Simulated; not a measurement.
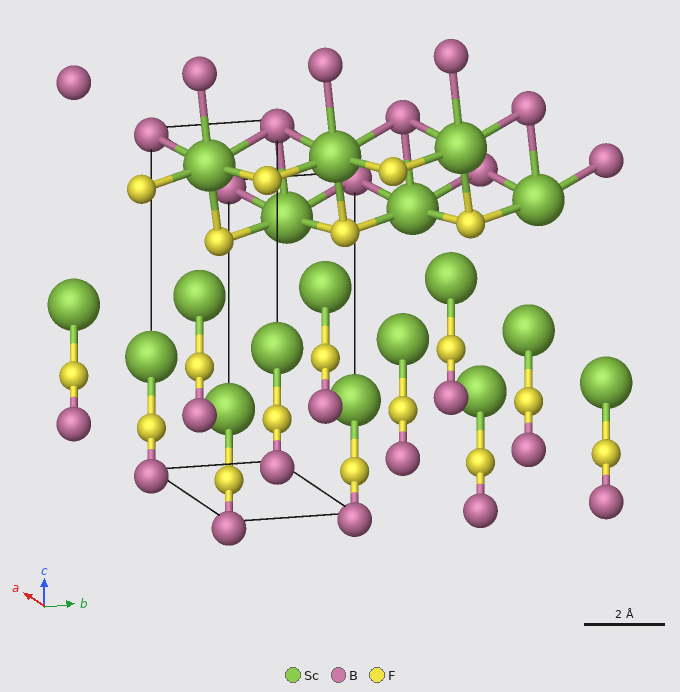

**Figure 1.** The structure as given in the input (ball-and-stick view of the cell of the calculation, repeated 2 × 3 × 1, seen at an oblique angle). An atom can appear more than once, as a periodic image. Near neighbours in the periodic cell (some may lie outside the picture): Sc has 1 F at 2.10 Å; Sc has 3 B at 2.44 Å and 3 F at 2.17 Å; B has 1 F at 1.43 Å and 3 Sc at 2.44 Å; F has 1 B at 1.43 Å and 1 Sc at 2.10 Å; F has 3 Sc at 2.17 Å.

**Run report: Sc2BF2, single-point calculation**

Sc2BF2 (5 atoms in the cell), set up with DFT, PBE, plane waves, norm-conserving potentials, spin-orbit coupling.

The structure was made by a generator, so it may or may not be a known phase.

## Input file
```yaml
crystal:
  lattice:
    - [3.2069543939, 0.0, 0.0]
    - [-1.6034771969, 2.7773039739, 0.0]
    - [0.0, 0.0, 10.0964026946]
  atoms:
    - { symbol: Sc, position: [0.0, 0.0, 0.3297580006] }
    - { symbol: Sc, position: [0.3333333333, 0.6666666667, 0.8226943225] }
    - { symbol: B, position: [0.0, 0.0, 0.9803652755] }
    - { symbol: F, position: [0.0, 0.0, 0.1216676656] }
    - { symbol: F, position: [0.6666666667, 0.3333333333, 0.7104193857] }
basis:
  ecutwfc: 420
kpoints:
  mp_grid: { grid: [12, 12, 4] }
hamiltonian:
  xc: pbe
  pseudopotentials: { kind: nc }
scf:
  occupations: { method: gaussian, width: 0.1 }
  max_iter: 100
output:
  forces: true
  eigenvalues: true
  stress: true
magnetization:
  spin_polarized: true
  spin_orbit: true
```

Run as:
```bash
dft run input.yaml --threads 1 --pin off --max-ram 2560MiB --backend cpu --events-out ev --progress --plain --runs-dir out
```

## What the program printed
```
Error: 2 input errors — fix all and re-run
  1. inconsistent input (magnetization.spin_orbit, magnetization.noncollinear): true requires noncollinear: true — spin–orbit coupling acts on 2-spinor wavefunctions; set both flags
  2. inconsistent input (magnetization.spin_orbit, hamiltonian.pseudopotentials.kind): true requires a fully-relativistic hamiltonian.pseudopotentials.kind (nc_fr or paw_fr), or kind: all_electron without datasets and paw, which then solves Dirac's equation on LAPW. paw_fr resolves this project's PAW files (source: dft) by j as it reads them
```

## What the run reported

- outcome: refused by the program
- space group (tolerance 0.01 Å): P3m1 (156)
- hardware: 1 thread of Intel Xeon @ 2.50GHz (Skylake/Cascade Lake), 189 GiB of memory available, shared host

A setting was made wrong on purpose: spin-orbit coupling on scalar files (`magnetization` and `hamiltonian.pseudopotentials`). The program refused the input: “2 input errors — fix all and re-run 1. inconsistent input (magnetization.spin_orbit, magnetization.noncollinear): true requires noncollinear: true — spin–orbit coupling acts on 2-spinor wavefunctions; set both flags 2 …”

Cost: the run behind this (5 atoms in its input) lasted 0.07 s of wall time on one thread of Intel Xeon at 2.5 GHz (Skylake/Cascade Lake). The machine was shared, and the program was a development build.
